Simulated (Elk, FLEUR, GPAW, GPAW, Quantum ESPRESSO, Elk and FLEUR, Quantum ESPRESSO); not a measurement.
# MnS: one magnetic problem, 4 codes

Aim: run the same typed orders of MnS in GPAW, Quantum ESPRESSO, Elk and FLEUR, with one cell, functional, mesh and smearing, and see how far moments and energies hang on the program.

Calculated with GPAW, Quantum ESPRESSO, Elk and FLEUR; PBE with U = 4 eV on Mn, collinear spins, no spin–orbit coupling, Fermi–Dirac smearing of 0.05 eV.

The database entry behind the starting cell differs from later determinations by our own check (an axis about 0.2 % short against later determinations), so it need not match the best structure at ambient conditions.

### Step 1. The starting structure

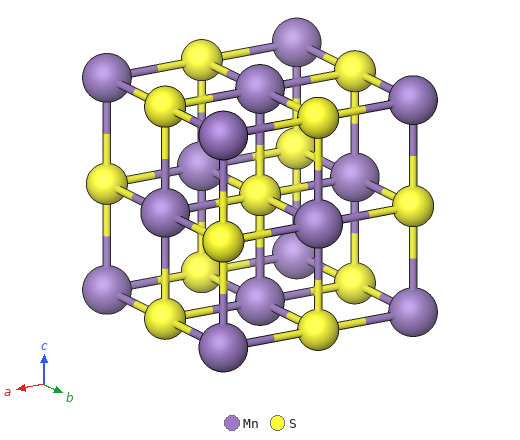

The starting structure, seen from a free direction (manganese light purple, sulfur yellow). This picture shows the conventional cell, with its axes. Some periodic images of atoms are drawn too.

As a file:

```cif
data_structure
_symmetry_space_group_name_H-M 'Fm-3m'
_symmetry_Int_Tables_number 225
_cell_length_a 5.2090
_cell_length_b 5.2090
_cell_length_c 5.2090
_cell_angle_alpha 90.000
_cell_angle_beta 90.000
_cell_angle_gamma 90.000
_cell_volume 141.34
loop_
_atom_site_label
_atom_site_type_symbol
_atom_site_symmetry_multiplicity
_atom_site_Wyckoff_symbol
_atom_site_fract_x
_atom_site_fract_y
_atom_site_fract_z
_atom_site_occupancy
Mn1 Mn 4 a 0.00000 0.00000 0.00000 1
S1 S 4 b 0.50000 0.00000 0.00000 1
```

### Step 2. GPAW (plane waves, PAW)

Plane waves with the program's own PAW setups, which fix its choice of frozen core and projectors.

order1.py reads:

```python
import json
import numpy as np
from ase import Atoms
from ase.parallel import paropen, parprint
from gpaw import GPAW

atoms = Atoms(['Mn', 'S'],
    cell=[[0.0, 2.6045, 2.6045],
         [2.6045, 0.0, 2.6045],
         [2.6045, 2.6045, 0.0]],
    scaled_positions=[[0.0, 0.0, 0.0],
         [0.5, 0.5, 0.5]],
    pbc=True,
    magmoms=[4.5, 0.0])
atoms.calc = GPAW(mode={'name': 'pw', 'ecut': 550},
    xc='PBE',
    kpts={'size': (8, 8, 8), 'gamma': True},
    occupations={'name': 'fermi-dirac', 'width': 0.05},
    convergence={'density': 1e-05, 'energy': 1e-05},
    maxiter=200,
    setups={'Mn': ':d,4.0'},
    symmetry={'tolerance': 1e-4},
    txt='order1.txt')
e = atoms.get_potential_energy(force_consistent=True)
res = {'free_energy': e, 'energy_sigma0': atoms.get_potential_energy(), 'fermi_energy': atoms.calc.get_fermi_level()}
res['moments'] = atoms.get_magnetic_moments().tolist()
res['total'] = atoms.get_magnetic_moment()
parprint('site moments (muB):', np.round(res['moments'], 3))
parprint(f"total moment: {res['total']:.3f} muB")
parprint(f'free energy: {e:.6f} eV')
atoms.calc.write('order1.gpw')
n = atoms.calc.get_pseudo_density()
up, down = (atoms.calc.get_pseudo_density(spin=i) for i in (0, 1))
np.savez('grids.npz', density=n, spin=up - down)
with paropen('results.json', 'w') as f:
    json.dump(res, f)
```

The run is started by

```sh
$ OMP_NUM_THREADS=1 mpirun -n 4 gpaw python order1.py > order1.log
```

Numbers of over 12 decimals in the logs are rounded to 6 here.

Log:

```text
site moments (muB): [4.506 0.086]
total moment: 5.000 muB
free energy: -14.257819 eV

--- order1.txt ---
Input parameters:
  mode=PW(ecut=550),
  convergence={'density': 1e-05, 'energy': 1e-05},
  kpts=MonkhorstPack(size=(8, 8, 8), gamma=True),
  maxiter=200,
  occupations=Occupations(name='fermi-dirac', width=0.05),
  setups={'Mn': ':d,4.0'},
  symmetry=Symmetry(tolerance=0.0001),
  xc=XC(name='PBE')

Diagonalizing LCAO Hamiltonian
Converting LCAO to pw mode

               S

       Mn

Atoms  # Å, Bohr magnetons
|   | symbol |        x |        y |        z |    initial magnetic moments |
|---|--------|----------|----------|----------|-----------------------------|
| 0 |     Mn | 0.000000 | 0.000000 | 0.000000 | ( 0.0000,  0.0000,  4.5000) |
| 1 |      S | 2.604500 | 2.604500 | 2.604500 | ( 0.0000,  0.0000,  0.0000) |

Number of symmetries: 48

BZ-sampling:
  Number of BZ points: 512
  Number of IBZ points: 29

  Monkhorst-Pack size: [8, 8, 8]
  Monkhorst-Pack shift: [0.0625, 0.0625, 0.0625]

Plane wave coefficients: 1056
Cutoff: 550.0 eV

Spin-components: 2 (collinear spins)
Bands:           17
Projectors:      11
Spin-degeneracy: 1
Datatype:        complex128

Parallelization:
  kpt:    4
  domain: 1
  band:   1

Density:
  Valence electrons: 21.0
  Components: 2
  Grid points: [20 20 20]
  Charge: 0.0  # |e|

Potential:
  Grid points: [20 20 20]

[... setups left out ...]
Reference energy: -42371.707970  # eV

convergence criteria:
- Maximum integral of absolute [dens]ity change: 1e-05 electrons / valence electron
- Maximum [total energy] change in last 3 cyles: 1e-05 eV / valence electron
[...]
|iter:  10|  -14.257813c| -7.73c| -5.03c|  +5.0000|

Converged in 10 steps
Energy contributions relative to reference atoms: (reference = -42371.707970)

Energy contributions:
  Kinetic:          28.393891
  Coulomb:         -23.493401
  Zero:              0.134480
  External:          0.000000
  Xc:              -19.292776
  Entropy:          -0.000014
  Spinorbit:         0.000000
  ----------------------------
  Free energy:     -14.257819
  Extrapolated:    -14.257813

dipole moment: (-11.385485, -11.385485, -11.385485)  # |e|*Ang

Total magnetic moment: (0.000000, 0.000000, 4.999960)

Local magnetic moments
|        x |        y |        z |
|----------|----------|----------|
| 0.000000 | 0.000000 | 4.506495 |  # Mn   0
| 0.000000 | 0.000000 | 0.086271 |  # S    1

Fermi level: 7.185
Eigenvalues  # (at kpt = [0.000, 0.000, 0.000])
| band index |      eig [eV] | occ [0-1] |      eig [eV] | occ [0-1] |
|------------|---------------|-----------|---------------|-----------|
|          0 |       -74.694 |     1.000 |       -69.625 |     1.000 |
|        ... |               |           |               |           |
|          3 |       -43.509 |     1.000 |       -38.551 |     1.000 |
|          4 |        -7.356 |     1.000 |        -7.087 |     1.000 |
|          5 |         1.748 |     1.000 |         5.540 |     1.000 |
|          6 |         1.748 |     1.000 |         5.540 |     1.000 |
[...]
|         13 |         8.817 |     0.000 |         9.921 |     0.000 |
|         14 |        15.350 |     0.000 |        17.538 |     0.000 |
|         15 |        15.350 |     0.000 |        17.538 |     0.000 |
|         16 |        15.350 |     0.000 |        17.538 |     0.000 |

Gap: 0.663 eV
Transition (v -> c):
  (s=0, k=28, n=12, [0.50, 0.50, 0.50]) -> (s=1, k=24, n=8, [0.50, 0.50, 0.00])
Direct/indirect transitions are different
Direct gap: 2.860 eV
Transition at: (s=0->1, k=9, n=12, [0.38, 0.25, 0.25])
```

Spin moment in the augmentation sphere by atom:

| atom | spin moment in the augmentation sphere (μB) |
| --- | --- |
| Mn1 | 4.51 |
| S2 | 0.09 |

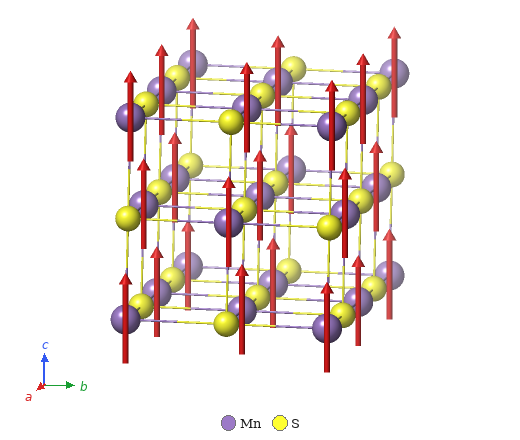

Spin moment in the augmentation sphere as arrows, the longest 4.51 μB. Up and down stand for the sign. Arrows give size and sign along the axis of quantisation, drawn up and down the page. 2×1×1 conventional cells are drawn. Some periodic images of atoms are drawn too.

The run ends ferromagnetic, with a net moment of 5.00 μB a cell.

### Step 3. Quantum ESPRESSO (plane waves, pseudopotentials)

Plane waves with published pseudopotentials, named in the input.

pw.in reads:

```
&CONTROL
  calculation = 'scf'
  prefix = 'pwscf'
  outdir = './tmp'
  pseudo_dir = './pseudo'
  disk_io = 'nowf'
/
&SYSTEM
  ibrav = 0
  celldm(1) = 8
  nat = 2
  ntyp = 2
  ecutwfc = 40
  ecutrho = 280
  nbnd = 19
  occupations = 'smearing'
  smearing = 'fd'
  degauss = 0.00367493
  nspin = 2
  starting_magnetization(1) = 0.3
  starting_magnetization(2) = 0
/
&ELECTRONS
  conv_thr = 4d-09
  electron_maxstep = 150
  mixing_beta = 0.3
/
ATOMIC_SPECIES
Mn     54.9380 mn_pbe_v1.5.uspp.F.UPF
S      32.0600 s_pbe_v1.4.uspp.F.UPF
CELL_PARAMETERS alat
   0.0000000000000    0.6152239614485    0.6152239614485
   0.6152239614485    0.0000000000000    0.6152239614485
   0.6152239614485    0.6152239614485    0.0000000000000
ATOMIC_POSITIONS crystal
Mn      0.0000000000    0.0000000000    0.0000000000
S       0.5000000000    0.5000000000    0.5000000000
K_POINTS automatic
8 8 8 0 0 0
HUBBARD {ortho-atomic}
U Mn-3d 4.0000
```

The run is started by

```sh
$ OMP_NUM_THREADS=1 mpirun -n 4 pw.x -nk 4 -in pw.in > pw.out
```

Log:

```text
Program PWSCF v.7.5 starts
     [... lines left out ...]
     number of atoms/cell      =            2
     [... lines left out ...]
     number of electrons       =        21.00
     number of Kohn-Sham states=           19
     kinetic-energy cutoff     =      40.0000  Ry
     charge density cutoff     =     280.0000  Ry
     scf convergence threshold =      4.0E-09
     [... lines left out ...]
     48 Sym. Ops., with inversion, found
     [... lines left out ...]
     number of k points=    29  Fermi-Dirac smearing, width (Ry)=  0.0037
     [... lines left out ...]
     iteration # 10     ecut=    40.00 Ry     beta= 0.30
     [... lines left out ...]
     Magnetic moment per site  (integrated on atomic sphere of radius R)
     atom   1 (R=0.254)  charge= 13.1411  magn=  4.5074
     atom   2 (R=0.254)  charge=  4.7245  magn=  0.1147
     [... lines left out ...]
     Tr[ns(  1)] (up, down, total) =   4.97214  0.26130  5.23344
     [... lines left out ...]
     the Fermi energy is    10.6083 ev
!    total energy              =    -235.32592877 Ry
     estimated scf accuracy    <          3.1E-09 Ry
     smearing contrib. (-TS)   =      -0.00000015 Ry
     [... lines left out ...]
     total magnetization       =     5.00 Bohr mag/cell
     absolute magnetization    =     5.00 Bohr mag/cell
     convergence has been achieved in  10 iterations
   JOB DONE.
```

The job ended after 4.8 s (4 MPI ranks; peak memory 0.36 GiB; 18 s of CPU time).

The run ends ferromagnetic, with a net moment of 5 μB a cell, as in GPAW.

### Step 4. Parallel start in Elk

An all-electron run has no pseudopotential and relaxes the core; its errors come from the basis and the angular cutoffs instead.

elk.in reads:

```
tasks
  0
  33
  73

xctype
  20

rgkmax
  7.0

nempty
  12

swidth
  0.001837

reducebf
  0.6

epsengy
  1e-05

maxscl
  100

lmaxi
  3

lmaxo
  10

lmaxapw
  10

spinpol
  .true.

sppath
  './'

avec
  0.00000000000 4.92179169159 4.92179169159
  4.92179169159 0.00000000000 4.92179169159
  4.92179169159 4.92179169159 0.00000000000

atoms
  2
  'Mn.in'
  1
  0.0000000000 0.0000000000 0.0000000000   0.000000 0.000000 -0.450000
  'S.in'
  1
  0.5000000000 0.5000000000 0.5000000000   0.000000 0.000000 0.000000

ngridk
  8 8 8

dft+u
  1 1
  1 2 0.146997 0.000000

plot3d
  0 0 0
  1 0 0
  0 1 0
  0 0 1
  19 19 19
```

The run is started by

```sh
$ OMP_NUM_THREADS=4 elk
```

Log:

```text
┌─────────────────────────┐
│ Elk code version 11.2.3 │
└─────────────────────────┘

All units are atomic (Hartree, Bohr, etc.)

┌─────────────────────────────────────────────────┐
│ Ground-state run starting from atomic densities │
└─────────────────────────────────────────────────┘

Lattice vectors :
   0.000000000       4.921791692       4.921791692
   4.921791692       0.000000000       4.921791692
   4.921791692       4.921791692       0.000000000

Species : 1 (Mn)
 muffin-tin radius :    2.400000000
 atomic positions (lattice), magnetic fields (Cartesian) :
  1 :   0.00000000  0.00000000  0.00000000    0.00000000  0.00000000 -0.45000000

Species : 2 (S)
 muffin-tin radius :    2.200000000
 atomic positions (lattice), magnetic fields (Cartesian) :
  1 :   0.50000000  0.50000000  0.50000000    0.00000000  0.00000000  0.00000000

Total number of atoms per unit cell :    2
Total muffin-tin volume :    102.5080739
 ratio of muffin-tin to unit cell volume :   0.4298910378

Spin treatment :
 spin-polarised
 global magnetic field (Cartesian) :    0.000000000       0.000000000       0.000000000
 collinear magnetisation in z-direction

Number of Bravais lattice symmetries :   48
Number of crystal symmetries         :   48
Crystal has inversion symmetry
Real symmetric eigensolver will be used

k-point grid :      8     8     8
k-point offset :    0.000000000       0.000000000       0.000000000
k-point set is reduced with full crystal symmetry group
Total number of k-points :       29

Muffin-tin radius times maximum |G+k| :    7.000000000
 using average radius
Maximum |G+k| for APW functions       :    3.043478261
Maximum (1/2)|G+k|²                   :    4.631379962
Maximum |G| for potential and density :    12.00000000
[...]
Energies :
 Fermi                       :     0.238943
 sum of occupied eigenvalues :     -897.79275777553
 electron kinetic            :      1573.9741504308
 core electron kinetic       :      1441.6767154660
 Coulomb                     :     -3054.0541357375
 Coulomb potential           :     -2370.5572770221
 nuclear-nuclear             :     -249.45437098887
 electron-nuclear            :     -3245.4551674486
 Hartree                     :      440.85540270006
 Madelung                    :     -1868.7754972264
 xc potential                :     -100.80783244026
 xc effective B-field        :    -0.401798
 external B-field            :      0.000000
 exchange                    :     -76.352806945634
 correlation                 :     -1.740679
 DFT+U                       :     0.329983
 electron entropic           :    -0.10493511081398E-05
 total energy                :     -1557.8434896797
 (external B-field energy excluded from total)

Density of states at Fermi energy :   0.4232818055E-01
 (states/Hartree/unit cell)

Estimated indirect band gap :   0.2116470296E-01
 from k-point 5 to k-point 21
Estimated direct band gap   :   0.9675940060E-01
 at k-point 11

Charges :
 core                        :    20.00000000
 valence                     :    21.00000000
 interstitial                :    2.924848003
 muffin-tins (core leakage)
  species : 1 (Mn)
   atom 1                    :    23.45012093     ( -0.2246773789E-06)
  species : 2 (S)
   atom 1                    :    14.62503107     (  0.7089259609E-04)
 total in muffin-tins        :    38.07515200
 total calculated charge     :    40.99993312
 total charge                :    41.00000000
 error                       :   0.6687597389E-04

Moments :
 interstitial                :   0.2817193142
 muffin-tins
  species : 1 (Mn)
   atom 1                    :    4.612643075
  species : 2 (S)
   atom 1                    :   0.1055589009
 total in muffin-tins        :    4.718201976
 total moment                :    4.999921290

┌──────────────────────────────┐
│ Self-consistent loop stopped │
└──────────────────────────────┘

Wrote STATE.OUT
```

The run ends ferromagnetic, with a net moment of 5.00 μB a cell, as in GPAW.

[end of part 1 of 2]

[Logs and program files are shortened in this print: banners, set-up blocks, solver, clock and traceback lines can be left out without a mark of their own.]

[Logs are printed without paths, hosts, clocks, repeated set-up lines and the standing remarks that a program may print on its own settings, such as how far it seeks lower states.]

[Hosts, paths, dates, database ids (printed as entryN), source tags and the programs' standing remarks are cut or masked in the printed files.]

[Where a cell is said to come from a database of computed structures, the database is the Materials Project.]
